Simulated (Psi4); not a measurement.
**GaH2O2: single-point calculation**

GaH2O2, multiplicity 2, computed with TPSSh/cc-pVTZ, UKS (Psi4 1.11).

The geometry comes from this level: PBE0-D4/def2-TZVP.

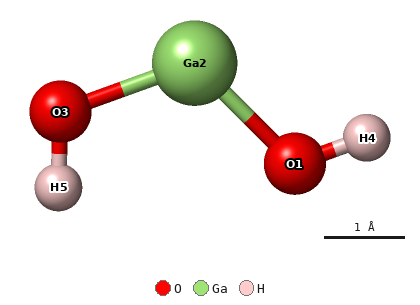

**Figure 1.** The input geometry (ball-and-stick view, seen on its broad side; atoms are numbered from 1 in the order of the input). Sticks mark near contacts.

**Results in brief**

```csv
quantity,value
outcome,converged
total energy,−2076.601395 hartree
basis functions,131
⟨S²⟩,0.753
dipole moment,1.68 D
hardware,"1 thread of Intel Xeon (Sapphire Rapids), 16 GiB of memory available, shared host"
wall time,20 s
peak memory,1.5 GiB
```

**Input file (calc.inp)**
```
memory 1.6 GB

molecule {
  0 2
  O     -0.370600     0.021600    -1.274400
  Ga    -0.311700    -0.753800     0.353600
  O      0.618200     0.154900     1.591100
  H     -0.867400    -0.464600    -1.936500
  H      0.981500     0.968200     1.224700
  symmetry c1
}

set {
  basis                   cc-pVTZ
  reference               uks
  scf_type                df
  scf_initial_accelerator none
}

E, wfn = energy('tpssh', return_wfn=True)
print_variables()
```

Command:
```bash
psi4 calc.inp calc.out -n 1
```

**What the program printed**
```
Psi4 1.11 release

   => Loading Basis Set <=

    Name: CC-PVTZ
    Role: ORBITAL
    Keyword: BASIS

         ---------------------------------------------------------
                                   SCF
                              UKS Reference
                        1 Threads,   1525 MiB Core
         ---------------------------------------------------------

  ==> Geometry <==

    Molecular point group: c1
    Full point group: C1

    Geometry (in Angstrom), charge = 0, multiplicity = 2:

       Center              X                  Y                   Z               Mass
    ------------   -----------------  -----------------  -----------------  -----------------
         O           -0.201469624960     0.494008013552    -1.553424663689    15.994914619570
         GA          -0.142569624960    -0.281391986448     0.074575336311    68.925573500000
         O            0.787330375040     0.627308013552     1.312075336311    15.994914619570
         H           -0.698269624960     0.007808013552    -2.215524663689     1.007825032230
         H            1.150630375040     1.440608013552     0.945675336311     1.007825032230

  Running in c1 symmetry.

  Rotational constants: A =      0.73279  B =      0.20838  C =      0.16224 [cm^-1]
  Rotational constants: A =  21968.43876  B =   6247.07589  C =   4863.93773 [MHz]
  Nuclear repulsion =  182.431292115847441

  Charge       = 0
  Multiplicity = 2
  Electrons    = 49
  Nalpha       = 25
  Nbeta        = 24

  ==> Algorithm <==

  SCF Algorithm Type is DF.
  DIIS enabled.
  MOM disabled.
  Fractional occupation disabled.
  Guess Type is SAD.
  Energy threshold   = 1.00e-06
  Density threshold  = 1.00e-06
  Integral threshold = 1.00e-12

  ==> Primary Basis <==

  Basis Set: CC-PVTZ
    Blend: CC-PVTZ
    Number of shells: 47
    Number of basis functions: 131
    Number of Cartesian functions: 149
    Spherical Harmonics?: true
    Max angular momentum: 3

  ==> DFT Potential <==

   => LibXC <=

    Version 7.1.2

   => Composite Functional: TPSSH <=

    TPSSh Hyb-GGA Exchange-Correlation Functional

    Deriv               =              1
    GGA                 =           TRUE
    Meta                =           TRUE

    Exchange Hybrid     =           TRUE
    MP2 Hybrid          =          FALSE

   => Exchange Functionals <=

    0.9000   Tao, Perdew, Staroverov & Scuseria

   => Exact (HF) Exchange <=

    0.1000               HF

   => Correlation Functionals <=

    1.0000   Tao, Perdew, Staroverov & Scuseria

   => LibXC Density Thresholds  <==

    XC_HYB_MGGA_XC_TPSSH:  1.00E-15

   => Molecular Quadrature <=

    Radial Scheme          =       TREUTLER
    Pruning Scheme         =           NONE
    Nuclear Scheme         =       TREUTLER

    Blocking Scheme        =         OCTREE
    BS radius alpha        =              1
    Pruning alpha          =              1
    Radial Points          =             75
    Spherical Points       =            302
    Total Points           =         109378
    Total Blocks           =            876
    Max Points             =            256
    Max Functions          =            131
    Weights Tolerance      =       1.00E-15

   => Loading Basis Set <=

    Name: (CC-PVTZ AUX)
    Role: JKFIT
    Keyword: DF_BASIS_SCF

  ==> Integral Setup <==

  DFHelper Memory: AOs need 0.058 GiB; user supplied 0.303 GiB.
  SCF_SUBTYPE=INCORE selected. In-core MEM_DF algorithm will be used.
  Using in-core AOs.

  ==> MemDFJK: Density-Fitted J/K Matrices <==

    J tasked:                   Yes
    K tasked:                   Yes
    wK tasked:                   No
    Memory [MiB]:               309
    Algorithm:                 Core
    Schwarz Cutoff:           1E-12
    Mask sparsity (%):       2.6339
    Fitting Condition:        1E-10

   => Auxiliary Basis Set <=

  Basis Set: (CC-PVTZ AUX)
    Blend: CC-PVTZ-JKFIT
    Number of shells: 121
    Number of basis functions: 425
    Number of Cartesian functions: 531
    Spherical Harmonics?: true
    Max angular momentum: 4

  Cached 100.0% of DFT collocation blocks in 0.815 [GiB].

  Minimum eigenvalue in the overlap matrix is 1.9271330511E-03.
  Reciprocal condition number of the overlap matrix is 3.8558617119E-04.
    Using symmetric orthogonalization.

  ==> Pre-Iterations <==

  SCF Guess: Superposition of Atomic Densities via on-the-fly atomic UHF (no occupation information).

   -------------------------
    Irrep   Nso     Nmo
   -------------------------
     A        131     131
   -------------------------
    Total     131     131
   -------------------------

  ==> Iterations <==

                           Total Energy        Delta E     RMS |[F,P]|

   @DF-UKS iter SAD: -2072.91777278705649   -2.07292e+03   0.00000e+00
   @DF-UKS iter   1: -2075.35831505818169   -2.44054e+00   1.53597e-02 DIIS
   @DF-UKS iter   2: -2051.79647646725607    2.35618e+01   7.55632e-02 DIIS
   @DF-UKS iter   3: -2076.41152861955425   -2.46151e+01   5.63870e-03 DIIS
   @DF-UKS iter   4: -2076.37230857937084    3.92200e-02   6.18781e-03 DIIS
   @DF-UKS iter   5: -2076.59967274858309   -2.27364e-01   4.20457e-04 DIIS
   @DF-UKS iter   6: -2076.60126087423259   -1.58813e-03   1.28219e-04 DIIS
   @DF-UKS iter   7: -2076.60131797043550   -5.70962e-05   1.05022e-04 DIIS
   @DF-UKS iter   8: -2076.60139045242431   -7.24820e-05   2.57637e-05 DIIS
   @DF-UKS iter   9: -2076.60139489905259   -4.44663e-06   5.52148e-06 DIIS
   @DF-UKS iter  10: -2076.60139525520935   -3.56157e-07   8.75602e-07 DIIS
  Energy and wave function converged.

  ==> Post-Iterations <==

   Electrons on quadrature grid:
      Nalpha   =   24.9999934001 ; deviation = -6.600e-06
      Nbeta    =   23.9999928864 ; deviation = -7.114e-06
      Ntotal   =   48.9999862866 ; deviation = -1.371e-05

   @Spin Contamination Metric:   2.996617859E-03
   @S^2 Expected:                7.500000000E-01
   @S^2 Observed:                7.529966179E-01
   @S   Expected:                5.000000000E-01
   @S   Observed:                5.000000000E-01

    Orbital Energies [Eh]
    ---------------------

    Alpha Occupied:

       1A   -372.307144     2A    -45.742511     3A    -40.467527
       4A    -40.465389     5A    -40.463578     6A    -19.053999
       7A    -19.043255     8A     -5.446002     9A     -3.728605
      10A     -3.722892    11A     -3.718306    12A     -0.966116
      13A     -0.955620    14A     -0.793501    15A     -0.793300
      16A     -0.790631    17A     -0.785593    18A     -0.781886
      19A     -0.483892    20A     -0.450925    21A     -0.362833
      22A     -0.319597    23A     -0.309102    24A     -0.284688
      25A     -0.218556

    Alpha Virtual:

      26A     -0.042772    27A      0.015836    28A      0.021142
      29A      0.081003    30A      0.106094    31A      0.117795
      32A      0.176272    33A      0.214302    34A      0.218787
      35A      0.228608    36A      0.247047    37A      0.248101
      38A      0.329277    39A      0.370106    40A      0.424169
      41A      0.450381    42A      0.607409    43A      0.636097
      44A      0.636858    45A      0.644680    46A      0.665894
      47A      0.689538    48A      0.720387    49A      0.778853
      50A      0.780934    51A      0.826587    52A      0.872253
      53A      0.899917    54A      0.935031    55A      0.941680
      56A      0.950152    57A      0.953078    58A      0.963253
      59A      0.999434    60A      1.005555    61A      1.034859
      62A      1.147589    63A      1.227716    64A      1.267860
      65A      1.304728    66A      1.351665    67A      1.405451
      68A      1.586304    69A      1.726001    70A      1.816157
      71A      1.840733    72A      1.930567    73A      1.949197
      74A      1.954887    75A      2.004837    76A      2.052941
      77A      2.062251    78A      2.172021    79A      2.207179
      80A      2.306189    81A      2.392030    82A      2.634276
      83A      2.711249    84A      3.255580    85A      3.276371
      86A      3.284589    87A      3.308739    88A      3.463259
      89A      3.497475    90A      3.720037    91A      3.747656
      92A      3.752769    93A      3.755759    94A      3.766009
      95A      3.809496    96A      3.943673    97A      3.998571
      98A      4.149643    99A      4.166342   100A      4.246420
     101A      4.332258   102A      4.493124   103A      4.525950
     104A      4.885628   105A      4.964726   106A      5.210768
     107A      5.219399   108A      5.232641   109A      5.238931
     110A      5.465588   111A      5.486734   112A      5.487495
     113A      5.495139   114A      6.383906   115A      6.428459
     116A      6.474499   117A      6.490236   118A      6.494575
     119A      6.526160   120A      6.531842   121A      6.576743
     122A      6.714310   123A      6.722247   124A      6.735069
     125A      6.750837   126A      6.976892   127A      7.029771
     128A      7.197742   129A      7.241292   130A     10.969978
     131A     11.189291

    Beta Occupied:

       1A   -372.306151     2A    -45.742209     3A    -40.467507
       4A    -40.464763     5A    -40.462835     6A    -19.049215
       7A    -19.040572     8A     -5.444431     9A     -3.726894
      10A     -3.720528    11A     -3.717892    12A     -0.956252
      13A     -0.949292    14A     -0.789327    15A     -0.788956
      16A     -0.788436    17A     -0.782127    18A     -0.778182
      19A     -0.475048    20A     -0.443691    21A     -0.343015
      22A     -0.306421    23A     -0.305755    24A     -0.283227

    Beta Virtual:

      25A     -0.136516    26A     -0.015480    27A      0.025216
      28A      0.034590    29A      0.095975    30A      0.115637
      31A      0.129470    32A      0.193941    33A      0.225052
      34A      0.235483    35A      0.245230    36A      0.256359
      37A      0.258888    38A      0.344841    39A      0.381483
      40A      0.429127    41A      0.456733    42A      0.613518
      43A      0.640866    44A      0.643883    45A      0.654925
      46A      0.668506    47A      0.695382    48A      0.730931
      49A      0.779844    50A      0.787783    51A      0.832715
      52A      0.880774    53A      0.910732    54A      0.958996
      55A      0.963784    56A      0.978348    57A      0.982302
      58A      0.986904    59A      1.010105    60A      1.023890
      61A      1.057263    62A      1.164763    63A      1.236375
      64A      1.273816    65A      1.310760    66A      1.359904
      67A      1.415578    68A      1.601579    69A      1.732719
      70A      1.819370    71A      1.846188    72A      1.938717
      73A      1.955981    74A      1.958308    75A      2.015309
      76A      2.057334    77A      2.069318    78A      2.179563
      79A      2.215321    80A      2.314622    81A      2.402793
      82A      2.638907    83A      2.716190    84A      3.257672
      85A      3.278649    86A      3.287024    87A      3.311366
      88A      3.466742    89A      3.501011    90A      3.727097
      91A      3.751578    92A      3.754728    93A      3.757851
      94A      3.771759    95A      3.813094    96A      3.948033
      97A      4.005049    98A      4.152678    99A      4.169187
     100A      4.256313   101A      4.338074   102A      4.497910
     103A      4.531156   104A      4.892378   105A      4.971352
     106A      5.220025   107A      5.229854   108A      5.239092
     109A      5.244261   110A      5.472353   111A      5.493836
     112A      5.493939   113A      5.501198   114A      6.391212
     115A      6.432785   116A      6.486142   117A      6.500307
     118A      6.506714   119A      6.536205   120A      6.542881
     121A      6.587241   122A      6.719578   123A      6.727217
     124A      6.744475   125A      6.757614   126A      6.983890
     127A      7.037934   128A      7.208607   129A      7.248317
     130A     10.976511   131A     11.196031

    Final Occupation by Irrep:
              A
    DOCC [    24 ]
    SOCC [     1 ]
    NA   [    25 ]
    NB   [    24 ]

  @DF-UKS Final Energy: -2076.60139525520935

   => Energetics <=

    Nuclear Repulsion Energy =            182.4312921158474410
    One-Electron Energy =               -3256.5012672207039941
    Two-Electron Energy =                1081.4091826089868391
    DFT Exchange-Correlation Energy =     -83.9406027593397397
    Empirical Dispersion Energy =           0.0000000000000000
    VV10 Nonlocal Energy =                  0.0000000000000000
    Total Energy =                      -2076.6013952552093542

  UHF NO Occupations:
  HONO-2 :   23  A 1.9995383
  HONO-1 :   24  A 1.9992654
  HONO-0 :   25  A 1.0000000
  LUNO+0 :   26  A 0.0007346
  LUNO+1 :   27  A 0.0004617
  LUNO+2 :   28  A 0.0001108
  LUNO+3 :   29  A 0.0000865

Computation Completed

Properties will be evaluated at   0.000000,   0.000000,   0.000000 [a0]

Properties computed using the SCF density matrix

 Multipole Moments:

 ------------------------------------------------------------------------------------
     Multipole            Electronic (a.u.)      Nuclear  (a.u.)        Total (a.u.)
 ------------------------------------------------------------------------------------

 L = 1.  Multiply by 2.5417464519 to convert [e a0] to [Debye]
 Dipole X            :         -1.6916194            1.3598250           -0.3317944
 Dipole Y            :         -3.5022957            3.2045837           -0.2977120
 Dipole Z            :          1.1890581           -1.6796047           -0.4905466
 Magnitude           :                                                    0.6628393

 ------------------------------------------------------------------------------------

	total time  =         18 seconds =       0.30 minutes

  Variable Map:
  ----------------------------------------------------------------------------
  "CURRENT ENERGY"              =>   -2076.601395255209
  "CURRENT REFERENCE ENERGY"    =>   -2076.601395255209
  "DD SOLVATION ENERGY"         =>       0.000000000000
  "DFT FUNCTIONAL TOTAL ENERGY" =>   -2076.601395255209
  "DFT TOTAL ENERGY"            =>   -2076.601395255209
  "DFT VV10 ENERGY"             =>       0.000000000000
  "DFT XC ENERGY"               =>     -83.940602759340
  "GRID ELECTRONS ALPHA"        =>      24.999993400119
  "GRID ELECTRONS BETA"         =>      23.999992886450
  "GRID ELECTRONS TOTAL"        =>      48.999986286569
  "NUCLEAR REPULSION ENERGY"    =>     182.431292115847
  "ONE-ELECTRON ENERGY"         =>   -3256.501267220704
  "PCM POLARIZATION ENERGY"     =>       0.000000000000
  "PE ENERGY"                   =>       0.000000000000
  "SCF ITERATION ENERGY"        =>   -2076.601395255209
  "SCF ITERATIONS"              =>      10.000000000000
  "SCF TOTAL ENERGY"            =>   -2076.601395255209
  "TWO-ELECTRON ENERGY"         =>    1081.409182608987
  "XC GRID RADIAL POINTS"       =>      75.000000000000
  "XC GRID SPHERICAL POINTS"    =>     302.000000000000
  "XC GRID TOTAL POINTS"        =>  109378.000000000000

  Array Variable Map:
  ----------------------------------------------------------------------------
  "CURRENT DIPOLE"              =>      -0.331794437017 ... -0.490546570050 1 by 3
  "SCF DIPOLE"                  =>      -0.331794437017 ... -0.490546570050 1 by 3
  "SCF TOTAL ENERGIES"          =>   -2072.917772787056 ... -2076.601395255209 1 by 11

    Psi4 run time: 0:00:18.30
```
